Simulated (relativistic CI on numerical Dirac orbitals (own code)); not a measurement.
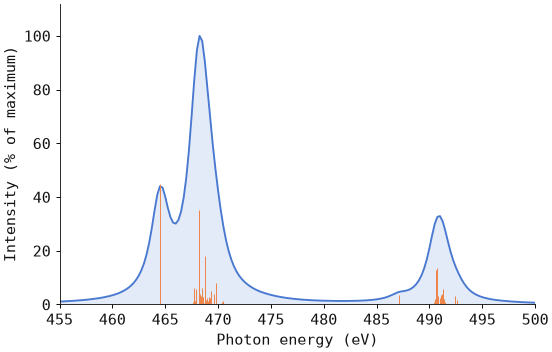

Computed core-level spectrum (absorption) of an ion of charge +3 in a field of D3d symmetry with 10Dq = 35,200, Dσ = 170, Dτ = 260 cm⁻¹. Sticks are the strongest transitions, on a scale of their own. Multiplet model: relativistic Dirac–Coulomb–Breit theory, one configuration a step, Slater integrals scaled by 0.7, 300 K, Voigt broadening (Lorentzian 2 eV, Gaussian 0.4 eV full widths), computed with a radial Dirac CI code.

### Which element and which edge or line is it?

M₂,₃ X-ray absorption of Ru³⁺, initial configuration [Kr] 4d⁵. The main maxima lie at 464.6 eV (44), 468.3 eV (100) and 490.9 eV (33), heights in % of the largest; the centroid is at 472.4 eV. The lower edge holds 0.79 of the intensity (branching ratio, edges parted at 483 eV), and the core spin-orbit splitting of the orbitals is 22.6 eV. The ground state has S = 0.51.

Caveat: free-ion energies, so absolute edge positions are off by a few eV from solids.
